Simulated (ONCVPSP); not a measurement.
**Pseudopotential generation for gallium: ONCV, PBE**

Task: generate the file, and judge it by its errors in other configurations, its logarithmic derivatives, its ghosts and its cutoff.

Method: ONCVPSP 4.0.1.1 (patched build), PBE, scalar-relativistic.

### Step 1. The atom and the settings

The settings as typed:

| Property | Result |
| --- | --- |
| element | gallium (Ga, Z = 31) |
| type | optimised norm-conserving Vanderbilt (ONCV) |
| frozen core | [Ne] 3s2 |
| valence charge | 19 |
| reference configuration | 3p6 3d10 4s2 4p1 |
| partial waves | 4s: rc 1.80 bohr, ncon 3, nbas 7, qcut 3.4 1/bohr, 2 projectors, debl 3.4 Ha; 3p+4p: rc 1.40 bohr, ncon 5, nbas 9, qcut 11.5 1/bohr, 2 projectors; 3d: rc 0.65 bohr, ncon 5, nbas 9, qcut 17.5 1/bohr, 2 projectors, debl 3.1 Ha |
| local potential | polynomial inside 0.60 bohr (lpopt 5, dvloc0 1 Ha) |
| core correction | Teter function, fcfact 3.25, rcfact 1.5 |

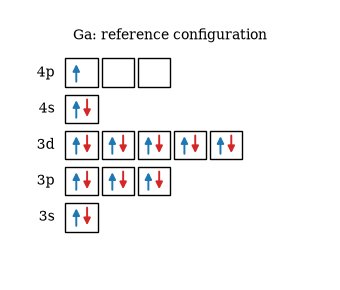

The outer shells as boxes. The arrows follow Hund's rule for the drawing; the calculation itself is spin-unpolarised.

The nodes and maxima of the atom's own shells, from an earlier all-electron run, set the scale for the radii.

All-electron outer shells of the reference configuration (PBE, scalar-relativistic, ld1.x):

```tsv
shell	level (eV)	outermost node (bohr)	outermost maximum (bohr)
2p	-1098.84	–	0.15
3s	-148.13	0.27	0.56
3p	-98.86	0.24	0.56
3d	-19.15	–	0.53
4s	-8.95	0.81	1.90
4p	-2.58	0.87	2.53
```

### Step 2. The generation run

Contents of Ga.dat:

```
# ATOM AND REFERENCE CONFIGURATION
# atsym  z   nc   nv     iexc    psfile
  Ga 31.00    4    4        4      upf
#
#   n    l    f
    1    0    2.00
    2    0    2.00
    2    1    6.00
    3    0    2.00
    3    1    6.00
    3    2   10.00
    4    0    2.00
    4    1    1.00
#
# PSEUDOPOTENTIAL AND OPTIMIZATION
# lmax
    2
#
#   l,   rc,      ep,       ncon, nbas, qcut
    0    1.80    0.00    3    7    3.40
    1    1.40    0.00    5    9   11.50
    2    0.65    0.00    5    9   17.50
#
# LOCAL POTENTIAL
# lloc, lpopt,  rc(5),   dvloc0
    4    5    0.60    1.00
#
# VANDERBILT-KLEINMAN-BYLANDER PROJECTORs
# l, nproj, debl
    0    2    3.40
    1    2    3.80
    2    2    3.10
#
# MODEL CORE CHARGE
# icmod, fcfact, rcfact
    3    3.25    1.50
#
# LOG DERIVATIVE ANALYSIS
# epsh1, epsh2, depsh
   -5.00    5.00    0.04
#
# OUTPUT GRID
# rlmax, drl
    6.00    0.01
#
# TEST CONFIGURATIONS
# ncnf
    4
# nvcnf
#   n    l    f
    4
    3    1    6.00
    3    2   10.00
    4    0    2.00
    4    1    0.00
#
    4
    3    1    6.00
    3    2   10.00
    4    0    1.00
    4    1    0.00
#
    4
    3    1    6.00
    3    2   10.00
    4    0    0.00
    4    1    0.00
#
    4
    3    1    6.00
    3    2    9.00
    4    0    2.00
    4    1    2.00
#
```

Launch:

```
$ oncvpsp.x < Ga.dat > Ga.out
```

The output, Ga.out (without the consistency checks and plot data):

```text
ONCVPSP  (Optimized Norm-Conservinng Vanderbilt PSeudopotential)
scalar-relativistic version 4.0.1.1, modified

#   n    l    f        energy (Ha)
    1    0    2.00    -3.7594425E+02
    2    0    2.00    -4.6389588E+01
    2    1    6.00    -4.0381495E+01
    3    0    2.00    -5.4435284E+00
    3    1    6.00    -3.6330117E+00
    3    2   10.00    -7.0391502E-01
    4    0    2.00    -3.2885947E-01
    4    1    1.00    -9.4783800E-02

Reference configufation results
  iterations    31
  all-electron total energy (Ha)   -1.94393780D+03

Begin loop to  construct optimized pseudo wave functions
and semi-local pseudopoentials for all angular momenta

   Wellstate for l =  0  n =  6
     eigenvalue =   3.0711
     asymptotic potential =   3.5711
     half-point radius =  3.2614

Calculating optimized projector #   1

 for l=   0

    Fraction of norm inside rc  0.301453
    Optimizing pswf for qcut=   3.40 a_B^-1,  ecut=   5.77 Ha
    Residual kinetic energy error=  2.04D-03 Ha

    Energy error per electron        Cutoff
         Ha          eV             Ha
         0.01000     0.27211        4.02
         0.00100     0.02721        8.21
         0.00010     0.00272       39.27
         0.00001     0.00027       72.20

Calculating optimized projector #   2

 for l=   0

    Fraction of norm inside rc  0.111847
    Optimizing pswf for qcut=   3.40 a_B^-1,  ecut=   5.77 Ha
    Residual kinetic energy error=  1.09D-01 Ha

    Energy error per electron        Cutoff
         Ha          eV             Ha
         0.01000     0.27211       12.35
         0.00100     0.02721       42.04
         0.00010     0.00272       56.53
         0.00001     0.00027       80.47

Calculating optimized projector #   1

 for l=   1

    Fraction of norm inside rc  0.981271
    Optimizing pswf for qcut=  11.51 a_B^-1,  ecut=  66.27 Ha
    Residual kinetic energy error=  3.88D-07 Ha

    Energy error per electron        Cutoff
         Ha          eV             Ha
         0.01000     0.27211       38.05
         0.00100     0.02721       46.54
         0.00010     0.00272       53.77
         0.00001     0.00027       59.35

Calculating optimized projector #   2

 for l=   1

    Fraction of norm inside rc  0.038403
    Optimizing pswf for qcut=  11.51 a_B^-1,  ecut=  66.27 Ha
    Residual kinetic energy error=  9.85D-08 Ha

    Energy error per electron        Cutoff
         Ha          eV             Ha
         0.01000     0.27211       25.24
         0.00100     0.02721       36.82
         0.00010     0.00272       46.32
         0.00001     0.00027       54.44

   Wellstate for l =  2  n =  5
     eigenvalue =   2.3961
     asymptotic potential =   2.8961
     half-point radius =  3.0308

Calculating optimized projector #   1

 for l=   2

    Fraction of norm inside rc  0.438904
    Optimizing pswf for qcut=  17.49 a_B^-1,  ecut= 152.98 Ha
    Residual kinetic energy error=  7.70D-03 Ha

    Energy error per electron        Cutoff
         Ha          eV             Ha
         0.01000     0.27211      148.52
         0.00100     0.02721      550.38
         0.00010     0.00272      693.04
         0.00001     0.00027      762.17

Calculating optimized projector #   2

 for l=   2

    Fraction of norm inside rc  0.040228
    Optimizing pswf for qcut=  17.49 a_B^-1,  ecut= 152.98 Ha
    Residual kinetic energy error=  1.28D-03 Ha

    Energy error per electron        Cutoff
         Ha          eV             Ha
         0.01000     0.27211      121.96
         0.00100     0.02721      156.76
         0.00010     0.00272      272.22
         0.00001     0.00027      622.75

Construct Vanderbilt / Kleinmman-Bylander projectors

B matrix Hermiticity error, ll=   0
   1   2   -1.9496E-04

  Orthonormal projector coefficients  1.7491E+01  1.7856E+00

B matrix Hermiticity error, ll=   1
   1   2    3.0619E-04

  Orthonormal projector coefficients  1.0916E+01 -4.0250E+00

B matrix Hermiticity error, ll=   2
   1   2   -4.2382E-04

  Orthonormal projector coefficients -6.1632E+01 -1.5240E+01

Model core correction analysis
  based on d2Exc/dn_idn_j

d2excae - all-electron derivatives

   -4.082531D-02   -3.209335D-02   -2.651579D-03   -9.958199D-04
   -3.209354D-02   -3.047205D-02   -5.957693D-03   -2.348697D-03
   -2.651326D-03   -5.956985D-03   -3.252014D-02   -2.437352D-02
   -9.957763D-04   -2.348232D-03   -2.437046D-02   -2.832252D-02

d2excps - pseudofunction derivatives with no core correction

   -4.501702D-02   -3.835562D-02   -2.406231D-03   -1.069839D-03
   -3.835581D-02   -3.583667D-02   -5.928517D-03   -2.525656D-03
   -2.405953D-03   -5.927741D-03   -3.251448D-02   -2.437512D-02
   -1.069798D-03   -2.525190D-03   -2.437214D-02   -2.835481D-02

rms 2nd derivative error    2.794843E-03

rmatch, rhocmatch    0.3177  115.9707

Teter function model core charge with specified parameters

d2excps - pseudofunction derivatives with core correction

   -4.345012D-02   -3.618309D-02   -2.397662D-03   -1.003450D-03
   -3.618335D-02   -3.307875D-02   -5.913411D-03   -2.441717D-03
   -2.397385D-03   -5.912635D-03   -3.251444D-02   -2.437464D-02
   -1.003408D-03   -2.441248D-03   -2.437165D-02   -2.835222D-02

rms 2nd derivative error    1.719160E-03

Pseudoatom total energy -201.732213

Diagnostic tests using Vanderbilt-Kleinman-Bylander pseudopotentials
  1 or more projectors used as specified by nproj input data

   l    rcore       rmatch      e in        delta e   norm test  slope test

   0   1.8008803   1.8555589  -0.3288595   0.0000459   1.0000826   0.9967763
   0   1.8008803   1.8555589   3.0711405   0.0000625   1.0002456   1.0002456

   1   1.4007791   1.4433098  -3.6330117  -0.0000347   1.0002998   1.0002768
   1   1.4007791   1.4433098  -0.0947838   0.0000027   1.0000255   1.0000338

   2   0.6513706   0.6711476  -0.7039150   0.0000670   1.0002156   1.0001341
   2   0.6513706   0.6711476   2.3960850  -0.0000737   1.0006106   1.0006106

 Testing for bound ghosts
   n   l    E NL Schr. Eq   E Basis Diag.   E Cutoff

       0                       -9.447995     57.47  WARNING - GHOST(-)
   1   0       -0.328814       -0.320280     57.47

   2   1       -3.633046       -3.633042    202.67
   3   1       -0.094781        0.039943    202.67

   3   2       -0.703848       -0.612386   1042.58

 Testing for highly-localized positive-energy ghosts
       l    <radius>/rc     E Basis Diag.   E Cutoff

       0        0.951424        6.499290     57.47  WARNING - GHOST(+)

Test configuration 0

   n   l     f        eae           eps        diff
   1   0  2.0000 -375.94425129
   2   0  2.0000  -46.38958798
   2   1  6.0000  -40.38149478
   3   0  2.0000   -5.44352838
   3   1  6.0000   -3.63301169   -3.63304642   -3.47D-05
   3   2 10.0000   -0.70391502   -0.70384805    6.70D-05
   4   0  2.0000   -0.32885947   -0.32881354    4.59D-05
   4   1  1.0000   -0.09478380   -0.09478113    2.67D-06

    Total energies and differences
      AE_ref= -1.94393780D+03  AE_tst= -1.94393780D+03  dif=  0.00D+00
      PS_ref= -2.01732213D+02  PS_tst= -2.01732213D+02  dif=  1.14D-12
      PSP excitation error= -1.14D-12

Test configuration 1

   n   l     f        eae           eps        diff
   1   0  2.0000 -376.25088414
   2   0  2.0000  -46.69347132
   2   1  6.0000  -40.68571976
   3   0  2.0000   -5.74784119
   3   1  6.0000   -3.93746457   -3.93777698   -3.12D-04
   3   2 10.0000   -1.00775638   -1.00802970   -2.73D-04
   4   0  2.0000   -0.60019325   -0.60002996    1.63D-04

    Total energies and differences
      AE_ref= -1.94393780D+03  AE_tst= -1.94372876D+03  dif=  2.09D-01
      PS_ref= -2.01732213D+02  PS_tst= -2.01523172D+02  dif=  2.09D-01
      PSP excitation error= -4.26D-06

Test configuration 2

   n   l     f        eae           eps        diff
   1   0  2.0000 -376.70002363
   2   0  2.0000  -47.13262576
   2   1  6.0000  -41.12570041
   3   0  2.0000   -6.19075951
   3   1  6.0000   -4.38038008   -4.37846339    1.92D-03
   3   2 10.0000   -1.44638641   -1.44459692    1.79D-03
   4   0  1.0000   -0.95804225   -0.95843674   -3.94D-04

    Total energies and differences
      AE_ref= -1.94393780D+03  AE_tst= -1.94295231D+03  dif=  9.85D-01
      PS_ref= -2.01732213D+02  PS_tst= -2.00746561D+02  dif=  9.86D-01
      PSP excitation error= -1.61D-04

Test configuration 3

psatom: WARNING lschvkbb convergence error n,l,iter=   3   1   4
ea(ii),et,emin,emax -1.031087E-01 -1.134196E-01 -1.134196E-01 -1.134196E-01
run_config: WARNING for fully non-local PS atom, stg. 1
 WARNING no output for configuration 4

Test configuration 4

   n   l     f        eae           eps        diff
   1   0  2.0000 -376.32655568
   2   0  2.0000  -46.80748735
   2   1  6.0000  -40.79610936
   3   0  2.0000   -5.80519356
   3   1  6.0000   -3.98676464   -3.98918020   -2.42D-03
   3   2  9.0000   -1.03129774   -1.03375119   -2.45D-03
   4   0  2.0000   -0.41713965   -0.41494916    2.19D-03
   4   1  2.0000   -0.14286119   -0.14318777   -3.27D-04

    Total energies and differences
      AE_ref= -1.94393780D+03  AE_tst= -1.94319124D+03  dif=  7.47D-01
      PS_ref= -2.01732213D+02  PS_tst= -2.00984596D+02  dif=  7.48D-01
      PSP excitation error= -1.06D-03
```

Run time: 6.9 s. Hardware: 1 thread of Neoverse-N1, shared host.

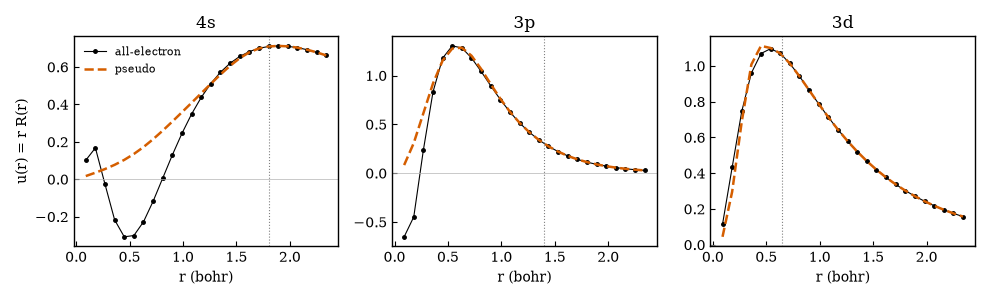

All-electron and pseudo partial waves (4s, 3p, 3d), with the matching radii dotted. The curves join 26 sampled radii, too few to resolve the innermost nodes.

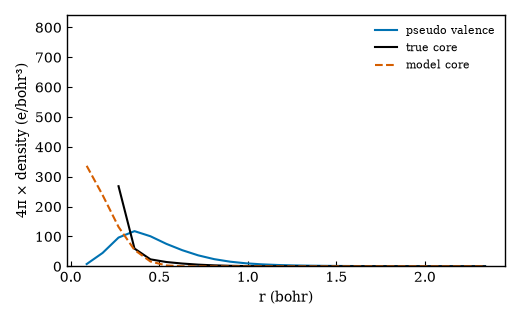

Valence density, true core and model core. The true core is left out near the nucleus, where the program caps it.

### Step 3. Transferability, from the output's test configurations

1 test gave no usable energy difference (3p6 3d10 4s0 4p0).

Excitation and ionisation energies from 3p6 3d10 4s2 4p1, with the error of the potential.

```tsv
valence configuration	charge	ΔE all-electron (eV)	error AE − PS (meV)
3p6 3d10 4s2 4p0	+1	5.688	-0.1
3p6 3d10 4s1 4p0	+2	26.817	-4.4
3p6 3d9 4s2 4p2	0	20.315	-29
```

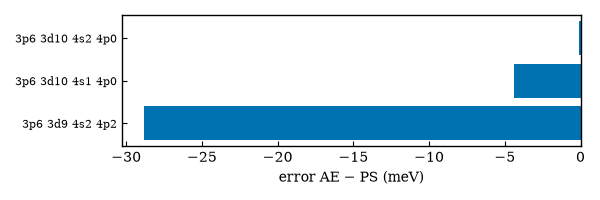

Error of the potential in each test configuration.

### Step 4. Does it scatter like the atom?

Taken from the files of the generation run. The phase is arctan(r·R′/R) of the radial function R, unwrapped, with energies in Ha. A pole is an energy at which the radial function vanishes at the test radius. The pseudo phase is shifted by a multiple of π to meet the all-electron one at the reference energy. Levels narrower than the energy grid can be missing from the poles. The last column is the largest difference on the grid between −0.5 and +0.5 Ha.

```tsv
channel	radius (bohr)	reference (Ha)	poles AE	poles PS	window around the reference with phases within 0.05 rad (Ha)	largest difference near zero (rad)
s	1.82	-0.33	2.07	2.07	below 4.6	0.000
p	1.42	-0.09	-3.42	-3.42	the whole range	0.000
d	0.66	-0.70	none	none	the whole range	0.000
```

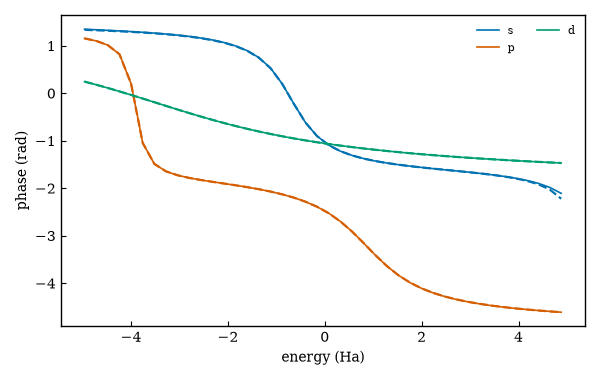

Phases by channel: all-electron solid, pseudo dashed.

### Step 5. Plane-wave cutoff and ghosts

From the same output: the cutoffs (Ha) at which the residual kinetic energy of the hardest occupied pseudo-wave falls to 1 and 0.1 mHa per electron are 550 Ha and 693 Ha.

The program's own ghost test: GHOST(-) flagged for s at -257.1 eV; GHOST(+) flagged for s at 176.9 eV.

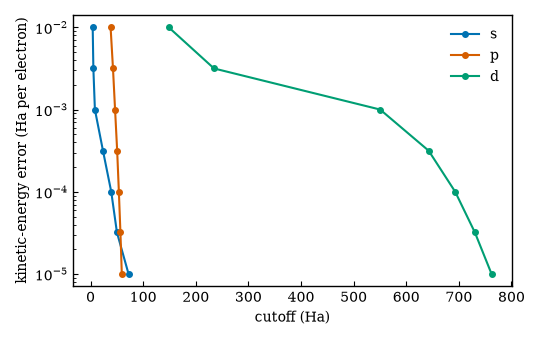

Convergence profile of the first projector's wave in each channel.

### Step 6. Results

| quantity | value |
| --- | --- |
| cutoffs for 1 and 0.1 mHa per electron, occupied waves | 550 Ha and 693 Ha |
| bound ghosts | s at -257.09 eV |
| GHOST(+) flags | s at 177 eV |
| largest test error (AE − PS) | -29 meV, for 3p6 3d9 4s2 4p2 (1 test unsolved) |
| largest phase difference near zero energy, channels read | 0.000 rad |
| rms error of d²Exc/dn², without and with the model core | 2.79 and 1.72 mHa |

In words: A bound ghost (s) makes it unfit for use: electrons can fall into a state that the atom doesn't have. The worst unpolarised test, 3p6 3d9 4s2 4p2, is off by 29 meV on 20.3 eV; by total energies transferability rates as fair where solved. Of the tests 1 gave no usable energy difference, which is a warning in itself. By its cutoff, 550 Ha for the looser tolerance, it is very hard. At the looser tolerance the 3d wave is the slowest; 3p needs 47 Ha. Near zero energy the phases of the channels with partial waves agree within 0.001 rad. The program also flags highly localised states, GHOST(+) (s). All of this concerns the isolated atom, not yet a solid.
